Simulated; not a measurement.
# Dielectric response of GaP (110) films, part 3 of 5

How well do thin zincblende GaP (110) films screen a perpendicular field?

Plane-wave DFT, PBEsol, built-in PAW.

So far, gap on the k-mesh (eV): step 2 (relaxation, 10 atoms, units 5) 0.874; step 4 (applied field, field 0.1 V/Å) 0.872; step 5 (applied field, field -0.1 V/Å) 0.872; step 7 (field 0.05 V/Å, other threshold, other force threshold) 0.874; step 8 (field -0.05 V/Å, other threshold, other force threshold) 0.874.

## (9) Response with the atoms relaxed, 10 atoms, units 5

This step: plane-wave DFT, PBEsol, built-in PAW; response to a field along the normal, atoms relaxed.

The two relaxed runs give the static response.

Numbers from this step:

| Property | Result |
| --- | --- |
| equivalent conductor thickness p/(ε₀AE) | 9.553 Å |
| distance between the outer atoms | 8.083 Å |
| inner field over outer field | 0.08795 |
| local ε in the middle | 11.37 |

Local field over the applied field, running mean. From the potentials at -0.05 and 0.05 V/Å; running mean over 1.927 Å, taken twice. The local field over applied field by z:

```csv
z (Å),local field over applied field
4,0.999
5,0.993
6,0.945
7,0.768
8,0.472
9,0.184
10,0.0466
11,0.0529
12,0.0810
13,0.0953
14,0.0798
15,0.0423
16,0.0613
17,0.259
18,0.568
19,0.834
20,0.969
21,0.996
```

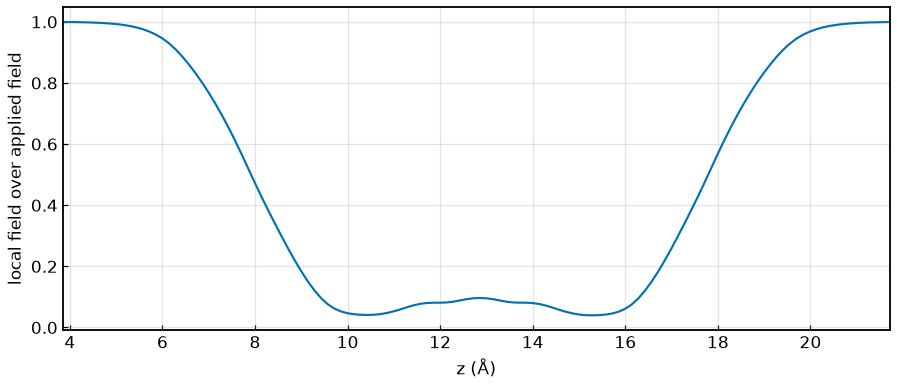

Local field over applied field against z.

The induced dipole is that of a conductor 9.55 Å thick.

## (10) Relaxation, 16 atoms, units 8

This step: plane-wave DFT, PBEsol, built-in PAW.

System of this step: GaP (110), 8 units. The cell holds 16 atoms: 8 Ga and 8 P. Cell: a = 3.854 Å, b = 5.450 Å, c = 31.488 Å, α = 90.0°, β = 90.0°, γ = 90.0°. It derives from GaP (zincblende GaP). Vacuum lies along c.

The next thickness, treated alike, so that differences show the interior and the faces cancel.

File input.yaml:

```yaml
crystal:
  lattice:
    - [3.85373196, 0.0, 0.0]
    - [0.0, 5.45, 0.0]
    - [0.0, 0.0, 31.4880618511]
  atoms:
    - { symbol: Ga, position: [0.5, 0.5, 0.2858226093] }
    - { symbol: P, position: [0.0, 0.75, 0.2858226093] }
    - { symbol: Ga, position: [0.0, 0.0, 0.3470161495] }
    - { symbol: P, position: [0.5, 0.25, 0.3470161495] }
    - { symbol: Ga, position: [0.5, 0.5, 0.4082096897] }
    - { symbol: P, position: [0.0, 0.75, 0.4082096897] }
    - { symbol: Ga, position: [0.0, 0.0, 0.4694032299] }
    - { symbol: P, position: [0.5, 0.25, 0.4694032299] }
    - { symbol: Ga, position: [0.5, 0.5, 0.5305967701] }
    - { symbol: P, position: [0.0, 0.75, 0.5305967701] }
    - { symbol: Ga, position: [0.0, 0.0, 0.5917903103] }
    - { symbol: P, position: [0.5, 0.25, 0.5917903103] }
    - { symbol: Ga, position: [0.5, 0.5, 0.6529838505] }
    - { symbol: P, position: [0.0, 0.75, 0.6529838505] }
    - { symbol: Ga, position: [0.0, 0.0, 0.7141773907] }
    - { symbol: P, position: [0.5, 0.25, 0.7141773907] }
kpoints:
  mp_grid: { grid: [8, 6, 1] }
hamiltonian:
  xc: pbesol
scf:
  occupations: { method: fixed }
  convergence: { dr2_threshold: 1.0e-09 }
efield:
  axis: 3
  dipole_correction: true
  ramp_position: 0.97
  ramp_width: 0.06
relax:
  f_tol: 0.003
  max_steps: 100
output:
  write_potential: true
  write_density: true
  volumetric_format: npy
```

On the command line:

```bash
$ dft run input.yaml --threads 4 --pin off --max-ram 12288MiB --backend cpu --events-out ev --progress --plain --runs-dir out
```

Numbers of over 12 decimals in the logs are rounded to 6 here.

The program printed:

```text
[...]
Crystal: 16 atoms, lattice volume = 661.339 Å³
Basis set: ecut = 420 eV, 12975 PW (Γ), exchange–correlation on 54×80×432 points (8 copies of the dense FFT grid, shifted against one another)
Bands: 88, of which v1, the nominal top of the filled ones, is band 72 counted from 1 (71 counted from 0)
Symmetry: 2 space group operations
[...]
- { symbol: Ga, position: [0.5, 0.488420, 0.531069] }
    - { symbol: P, position: [0.0, 0.737989, 0.530014] }
    - { symbol: Ga, position: [0.0, -0.010725, 0.590669] }
    - { symbol: P, position: [0.5, 0.240443, 0.592297] }
    - { symbol: Ga, position: [0.5, 0.485059, 0.655028] }
    - { symbol: P, position: [0.0, 0.734705, 0.651932] }
    - { symbol: Ga, position: [0.0, 0.058743, 0.699780] }
    - { symbol: P, position: [0.5, 0.265364, 0.719994] }
[key lines of the parts left out:]
SCF converged after 6 iterations
Free energy (F): -35870.126667 eV
Fermi energy:    0.691253 eV
Dipole field:    D = -0.000011 V/Å  (p = -0.000042 e·Å, saw-weighted, corrected)
Work function:   Φ+ = 5.3233 eV   Φ− = 5.3229 eV
```

It took 4.1 min on 4 threads of Arm Neoverse V1, shared host; peak memory 1.7 GiB; 16 min of CPU time.

Step by step:

```csv
step,energy less that of the first step (eV),largest force component (eV/Å)
1,0.0000,1.4787
2,-0.9196,1.0241
3,-1.3298,0.3774
4,-1.4139,0.0382
5,-1.4146,0.0195
6,-1.4148,0.0030
7,-1.4148,0.0009
```

The run keeps the 2 symmetry operations that it works with, so distortions that break them were not tested.

The atoms that moved most (Å):

```csv
atom,dx,dy,dz,length
Ga15,0.000,0.320,-0.453,0.555
Ga1,0.000,0.320,0.453,0.555
P16,0.000,0.084,0.183,0.201
P2,0.000,0.084,-0.183,0.201
Ga13,0.000,-0.081,0.064,0.104
Ga3,0.000,-0.081,-0.064,0.104
P14,0.000,-0.083,-0.033,0.090
P4,0.000,-0.083,0.033,0.090
```

The relaxation took 7 steps and lowered the energy by 1.4 eV; the largest force on the free atoms ends at 9.0e-4 eV/Å.

The gap is 1.01 eV, with the valence edge 5.32 eV and the conduction edge 4.31 eV under the upper vacuum level.

## (11) Single point on the relaxed film, 16 atoms, units 8

The next thickness, treated alike, so that differences show the interior and the faces cancel.

File input.yaml:

```yaml
crystal:
  lattice:
    - [3.85373196, 0.0, 0.0]
    - [0.0, 5.45, 0.0]
    - [0.0, 0.0, 31.4880618511]
  atoms:
    - { symbol: Ga, position: [0.5, 0.5587434479, 0.3002199778] }
    - { symbol: P, position: [0.0, 0.7653644288, 0.2800062299] }
    - { symbol: Ga, position: [0.0, -0.0149407122, 0.3449716756] }
    - { symbol: P, position: [0.5, 0.2347054126, 0.3480679798] }
    - { symbol: Ga, position: [0.5, 0.4892753031, 0.4093313086] }
    - { symbol: P, position: [0.0, 0.7404425271, 0.4077025535] }
    - { symbol: Ga, position: [0.0, -0.0115798541, 0.4689307785] }
    - { symbol: P, position: [0.5, 0.2379893632, 0.4699855715] }
    - { symbol: Ga, position: [0.5, 0.4884201561, 0.531069236] }
    - { symbol: P, position: [0.0, 0.7379893611, 0.5300144156] }
    - { symbol: Ga, position: [0.0, -0.0107246714, 0.5906686987] }
    - { symbol: P, position: [0.5, 0.2404425466, 0.5922974368] }
    - { symbol: Ga, position: [0.5, 0.4850593498, 0.6550283438] }
    - { symbol: P, position: [0.0, 0.7347054296, 0.6519320012] }
    - { symbol: Ga, position: [0.0, 0.058743466, 0.6997800199] }
    - { symbol: P, position: [0.5, 0.265364446, 0.7199937729] }
kpoints:
  mp_grid: { grid: [8, 6, 1] }
hamiltonian:
  xc: pbesol
scf:
  occupations: { method: fixed }
  convergence: { dr2_threshold: 1.0e-09 }
efield:
  axis: 3
  dipole_correction: true
  ramp_position: 0.97
  ramp_width: 0.06
output:
  eigenvalues: true
  write_potential: true
  write_density: true
  volumetric_format: npy
  elf: true
```

The program printed:

```text
[...]
Crystal: 16 atoms, lattice volume = 661.339 Å³
Basis set: ecut = 420 eV, 12975 PW (Γ)
Bands: 88, of which v1, the nominal top of the filled ones, is band 72 counted from 1 (71 counted from 0)
Symmetry: 2 space group operations
k-points: 20 of 48 (time reversal used)
[...]
k-point 0: bands = [... 68 lower, 0.4020, 0.5041, 0.5646, 0.6912, 2.2996, 2.4737, 2.5420, 2.6614, ... 12 higher]
  k-point 1: bands = [... 68 lower, 0.2410, 0.3423, 0.3880, 0.4522, 2.3033, 2.5392, 2.8302, 2.9521, ... 12 higher]
  k-point 2: bands = [... 68 lower, -0.1567, -0.1304, 0.0691, 0.1235, 2.3090, 2.4149, 2.7613, 2.8242, ... 12 higher]
  k-point 19: bands = [... 68 lower, -0.4953, -0.4953, -0.0557, -0.0556, 2.2808, 2.2808, 3.3459, 3.3459, ... 12 higher]
[key lines of the parts left out:]
SCF converged after 12 iterations
Free energy (F): -35870.126716 eV
Fermi energy:    0.691242 eV
Dipole field:    D = 0.000002 V/Å  (p = 0.000006 e·Å, saw-weighted, corrected)
Work function:   Φ+ = 5.3231 eV   Φ− = 5.3231 eV
```

It took 58 s on 4 threads; peak memory 2.1 GiB; 3.9 min of CPU time.

The gap is 1.01 eV, with the valence edge 5.32 eV and the conduction edge 4.31 eV under the upper vacuum level.

## (12) Single point, 16 atoms, units 8, field 0.1 V/Å

input.yaml: that of step 11 with these lines changed.

```diff
@@ -28,3 +28,3 @@
   occupations: { method: fixed }
-  convergence: { dr2_threshold: 1.0e-09 }
+  convergence: { dr2_threshold: 1.0e-10 }
 efield:
@@ -32,6 +32,6 @@
   dipole_correction: true
-  ramp_position: 0.97
-  ramp_width: 0.06
+  ramp_position: 0.9668
+  ramp_width: 0.0665
+  amplitude: 0.1
 output:
-  eigenvalues: true
   write_potential: true
@@ -39,2 +39 @@
   volumetric_format: npy
-  elf: true
```

The program printed:

```text
[...]
Crystal: 16 atoms, lattice volume = 661.339 Å³
Basis set: ecut = 420 eV, 12975 PW (Γ)
Bands: 88, of which v1, the nominal top of the filled ones, is band 72 counted from 1 (71 counted from 0)
Symmetry: 2 space group operations
k-points: 20 of 48 (time reversal used)
[...]
k-point 0: bands = [... 68 lower, 0.3977, 0.5094, 0.5604, 0.6976, 2.2922, 2.4758, 2.5363, 2.6652, ... 12 higher]
  k-point 1: bands = [... 68 lower, 0.2389, 0.3296, 0.4043, 0.4556, 2.2969, 2.5423, 2.8180, 2.9462, ... 12 higher]
  k-point 2: bands = [... 68 lower, -0.1847, -0.0963, 0.0473, 0.1454, 2.2950, 2.4252, 2.7561, 2.8240, ... 12 higher]
  k-point 19: bands = [... 68 lower, -0.5220, -0.4667, -0.1044, -0.0072, 2.2416, 2.3176, 3.3427, 3.3472, ... 12 higher]
[key lines of the parts left out:]
SCF converged after 15 iterations
Free energy (F): -35870.135220 eV
Fermi energy:    0.697635 eV
Dipole field:    D = 0.046538 V/Å  (p = 0.170087 e·Å, saw-weighted, corrected)
```

It took 66 s on 4 threads; peak memory 2.1 GiB.

The dipole is 0.170 e·Å, and the gap on the mesh 0.960 eV.

## (13) Single point, 16 atoms, units 8, field -0.1 V/Å

input.yaml: that of step 12 with these lines changed.

```diff
@@ -34,3 +34,3 @@
   ramp_width: 0.0665
-  amplitude: 0.1
+  amplitude: -0.1
 output:
```

The program printed:

```text
[...]
Crystal: 16 atoms, lattice volume = 661.339 Å³
Basis set: ecut = 420 eV, 12975 PW (Γ)
Bands: 88, of which v1, the nominal top of the filled ones, is band 72 counted from 1 (71 counted from 0)
Symmetry: 2 space group operations
k-points: 20 of 48 (time reversal used)
[...]
k-point 0: bands = [... 68 lower, 0.3978, 0.5095, 0.5606, 0.6978, 2.2923, 2.4760, 2.5365, 2.6654, ... 12 higher]
  k-point 1: bands = [... 68 lower, 0.2391, 0.3298, 0.4045, 0.4558, 2.2970, 2.5425, 2.8182, 2.9464, ... 12 higher]
  k-point 2: bands = [... 68 lower, -0.1846, -0.0961, 0.0475, 0.1456, 2.2951, 2.4254, 2.7563, 2.8242, ... 12 higher]
  k-point 19: bands = [... 68 lower, -0.5218, -0.4665, -0.1042, -0.0070, 2.2417, 2.3178, 3.3429, 3.3474, ... 12 higher]
[key lines of the parts left out:]
SCF converged after 15 iterations
Free energy (F): -35870.135220 eV
Fermi energy:    0.697804 eV
Dipole field:    D = -0.046538 V/Å  (p = -0.170087 e·Å, saw-weighted, corrected)
```

Elapsed: 65 s, on 4 threads; peak memory 2.1 GiB; 4.3 min of CPU time.

The dipole is -0.170 e·Å, and the gap on the mesh 0.960 eV.

## (14) Response with the atoms held, 16 atoms, units 8

This step: plane-wave DFT, PBEsol, built-in PAW; response to a field along the normal, atoms held.

Local field over the applied field, running mean. From the potentials at -0.1 and 0.1 V/Å; running mean over 1.927 Å, taken twice. The local field over applied field by z:

```csv
z (Å),local field over applied field
4,0.999
6,0.949
8,0.466
10,0.0822
12,0.0888
14,0.0887
16,0.0920
18,0.0875
20,0.0875
22,0.114
24,0.637
26,0.980
```

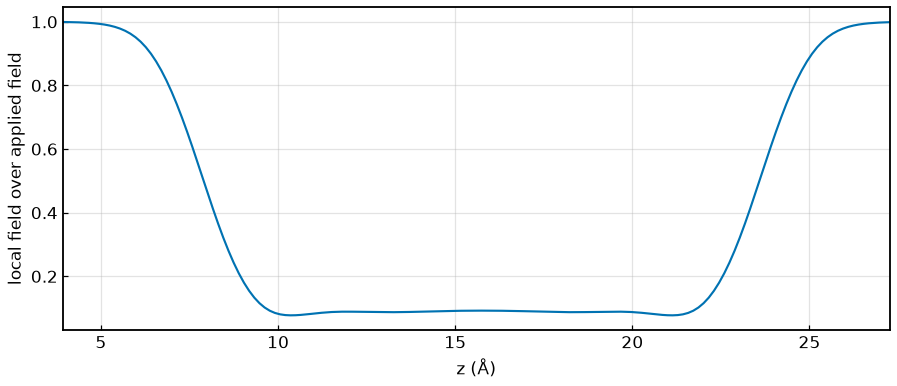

Local field over applied field against z.

The induced dipole is that of a conductor 14.65 Å thick.

## (15) Relaxing the film, 24 atoms, units 12

This step: plane-wave DFT, PBEsol, built-in PAW.

System of this step: GaP (110), 12 units. The cell holds 24 atoms: 12 Ga and 12 P. Cell: a = 3.854 Å, b = 5.450 Å, c = 39.196 Å, α = 90.0°, β = 90.0°, γ = 90.0°. It derives from GaP (zincblende GaP). Vacuum lies along c.

The next thickness, treated alike, so that differences show the interior and the faces cancel.

File input.yaml:

```yaml
crystal:
  lattice:
    - [3.85373196, 0.0, 0.0]
    - [0.0, 5.45, 0.0]
    - [0.0, 0.0, 39.1955257661]
  atoms:
    - { symbol: Ga, position: [0.5, 0.5, 0.229618045] }
    - { symbol: P, position: [0.0, 0.75, 0.229618045] }
    - { symbol: Ga, position: [0.0, 0.0, 0.2787784005] }
    - { symbol: P, position: [0.5, 0.25, 0.2787784005] }
    - { symbol: Ga, position: [0.5, 0.5, 0.3279387559] }
    - { symbol: P, position: [0.0, 0.75, 0.3279387559] }
    - { symbol: Ga, position: [0.0, 0.0, 0.3770991114] }
    - { symbol: P, position: [0.5, 0.25, 0.3770991114] }
    - { symbol: Ga, position: [0.5, 0.5, 0.4262594668] }
    - { symbol: P, position: [0.0, 0.75, 0.4262594668] }
    - { symbol: Ga, position: [0.0, 0.0, 0.4754198223] }
    - { symbol: P, position: [0.5, 0.25, 0.4754198223] }
    - { symbol: Ga, position: [0.5, 0.5, 0.5245801777] }
    - { symbol: P, position: [0.0, 0.75, 0.5245801777] }
    - { symbol: Ga, position: [0.0, 0.0, 0.5737405332] }
    - { symbol: P, position: [0.5, 0.25, 0.5737405332] }
    - { symbol: Ga, position: [0.5, 0.5, 0.6229008886] }
    - { symbol: P, position: [0.0, 0.75, 0.6229008886] }
    - { symbol: Ga, position: [0.0, 0.0, 0.6720612441] }
    - { symbol: P, position: [0.5, 0.25, 0.6720612441] }
    - { symbol: Ga, position: [0.5, 0.5, 0.7212215995] }
    - { symbol: P, position: [0.0, 0.75, 0.7212215995] }
    - { symbol: Ga, position: [0.0, 0.0, 0.770381955] }
    - { symbol: P, position: [0.5, 0.25, 0.770381955] }
kpoints:
  mp_grid: { grid: [8, 6, 1] }
hamiltonian:
  xc: pbesol
scf:
  occupations: { method: fixed }
  convergence: { dr2_threshold: 1.0e-09 }
efield:
  axis: 3
  dipole_correction: true
  ramp_position: 0.97
  ramp_width: 0.06
relax:
  f_tol: 0.003
  max_steps: 100
output:
  write_potential: true
  write_density: true
  volumetric_format: npy
```

The program printed:

```text
[...]
Crystal: 24 atoms, lattice volume = 823.217 Å³
Basis set: ecut = 420 eV, 16085 PW (Γ), exchange–correlation on 54×80×540 points (8 copies of the dense FFT grid, shifted against one another)
Bands: 132, of which v1, the nominal top of the filled ones, is band 108 counted from 1 (107 counted from 0)
Symmetry: 2 space group operations
[...]
- { symbol: Ga, position: [-1.3107534825902943e-18, -0.00697439, 0.670900] }
    - { symbol: P, position: [0.5, 0.244222, 0.672089] }
    - { symbol: Ga, position: [0.5, 0.488716, 0.722497] }
    - { symbol: P, position: [-1.2774813388724096e-18, 0.738393, 0.720090] }
    - { symbol: Ga, position: [-1.3406023096349342e-17, 0.062488, 0.758510] }
    - { symbol: P, position: [0.5, 0.269202, 0.774709] }
[key lines of the parts left out:]
SCF converged after 6 iterations
Free energy (F): -53806.353168 eV
Fermi energy:    1.934886 eV
Dipole field:    D = -0.000002 V/Å  (p = -0.000011 e·Å, saw-weighted, corrected)
Work function:   Φ+ = 5.3134 eV   Φ− = 5.3133 eV
```

Elapsed: 9.3 min, on 4 threads; peak memory 2.8 GiB; 37 min of CPU time.

Step by step:

```csv
step,energy less that of the first step (eV),largest force component (eV/Å)
1,0.0000,1.4809
2,-0.9130,1.0350
3,-1.3312,0.3904
4,-1.4176,0.0709
5,-1.4212,0.0240
6,-1.4215,0.0048
7,-1.4215,0.0006
```

The run keeps the 2 symmetry operations that it works with, so distortions that break them were not tested.

The atoms that moved most (Å):

```csv
atom,dx,dy,dz,length
Ga23,0.000,0.341,-0.465,0.577
Ga1,0.000,0.341,0.465,0.577
P24,0.000,0.105,0.170,0.199
P2,0.000,0.105,-0.170,0.199
Ga3,0.000,-0.061,-0.050,0.079
Ga21,0.000,-0.061,0.050,0.079
P4,0.000,-0.063,0.044,0.077
P22,0.000,-0.063,-0.044,0.077
```

Running mean over 1.927 Å of the planar mean; the ramp of the sawtooth is left out. Table of electron's electrostatic potential energy less the highest filled level by z:

```csv
z (Å),electron's electrostatic potential energy less the highest filled level (eV)
5.0,5.31
7.5,3.85
10.0,-3.89
12.5,-3.50
15.0,-3.59
17.5,-3.60
20.0,-3.61
22.5,-3.59
25.0,-3.58
27.5,-3.59
30.0,-2.97
32.5,5.16
35.0,5.31
```

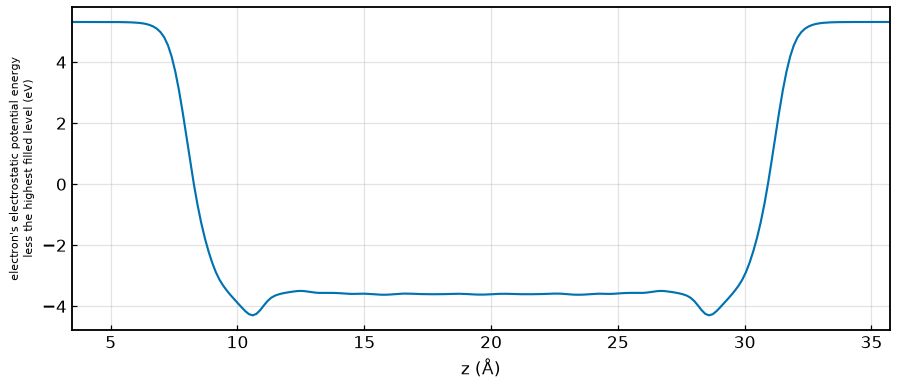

Electron's electrostatic potential energy less the highest filled level against z.

The relaxation took 7 steps and lowered the energy by 1.4 eV; the largest force on the free atoms ends at 5.6e-4 eV/Å.

The gap is 1.00 eV, with the valence edge 5.31 eV and the conduction edge 4.31 eV under the upper vacuum level.

## (16) Comparing the runs

Times are for 4 threads of Arm Neoverse V1, shared host. The series side by side:

```csv
no.,units,gap by band count (eV),"ionisation energy, upper face (eV)","electron affinity, upper face (eV)",time,memory (GiB)
1,5,0.8739,5.344,4.470,1.8 min,1.1
2,8,1.014,5.323,4.309,4.1 min,1.7
3,12,0.9990,5.313,4.314,9.3 min,2.8
```

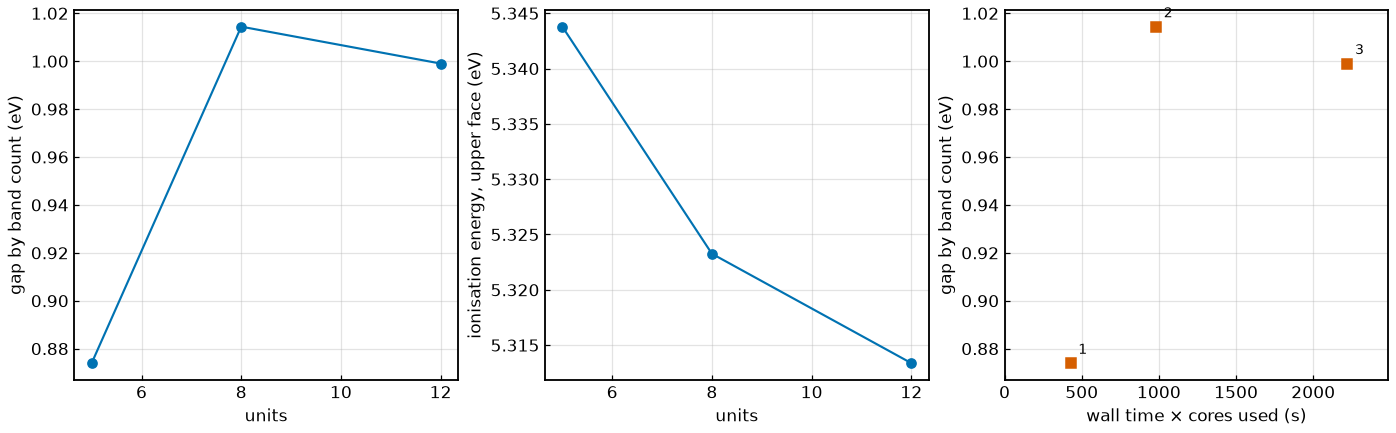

The series as plots; the last panel sets the first result against cost, with the runs numbered as in the table.

The valence density, planar mean (5) oscillates, so the rows of the table below give means over windows of 2 Å about each position, cut where the curve ends. Its maxima inside the range that stand out by 2 % of the span (Å: e/Å³): 9.4: 0.969, 10.9: 0.985, 12.9: 0.977, 14.9: 0.985, 16.3: 0.969. Its minima: 10.1: 0.261, 11.9: 0.199, 13.9: 0.199, 15.6: 0.261.

The runs together. Table of valence density, planar mean by z; means over each step:

```csv
z (Å),5 (e/Å³),8 (e/Å³),12 (e/Å³)
4,3.7e-6,3.8e-6,3.6e-6
6,0.00110,0.00109,0.00106
8,0.107,0.106,0.103
10,0.589,0.588,0.586
12,0.440,0.430,0.430
14,0.442,0.470,0.469
16,0.494,0.445,0.452
18,0.0694,0.454,0.449
20,4.8e-4,0.439,0.444
22,1.6e-6,0.446,0.442
24,0,0.0489,0.440
```

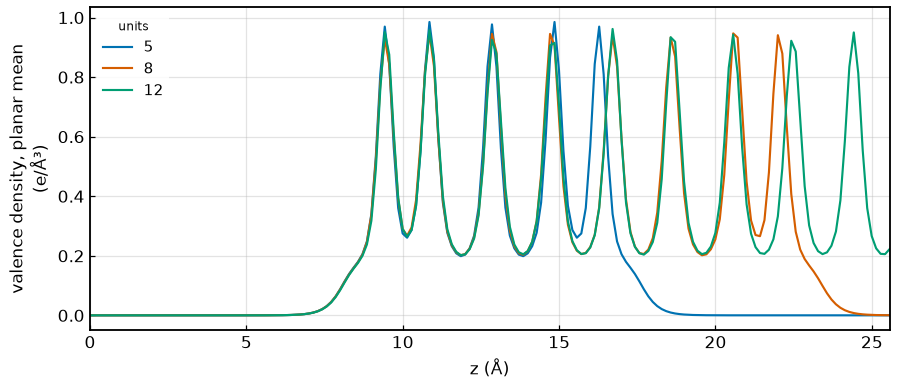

Valence density, planar mean, plotted against z.

(Part 3 of 5 ends here.)

[Logs are printed without paths, hosts, clocks, repeated set-up lines and the standing remarks that a program may print on its own settings, such as how far it seeks lower states.]

[Hosts, paths, dates, database ids (printed as entryN), source tags and the programs' standing remarks are cut or masked in the printed files.]

[Maps of the electrostatic potential energy from the program leave out the sawtooth potential of an applied field or a dipole correction, so their vacuum need not be flat; planar profiles and work functions include it.]
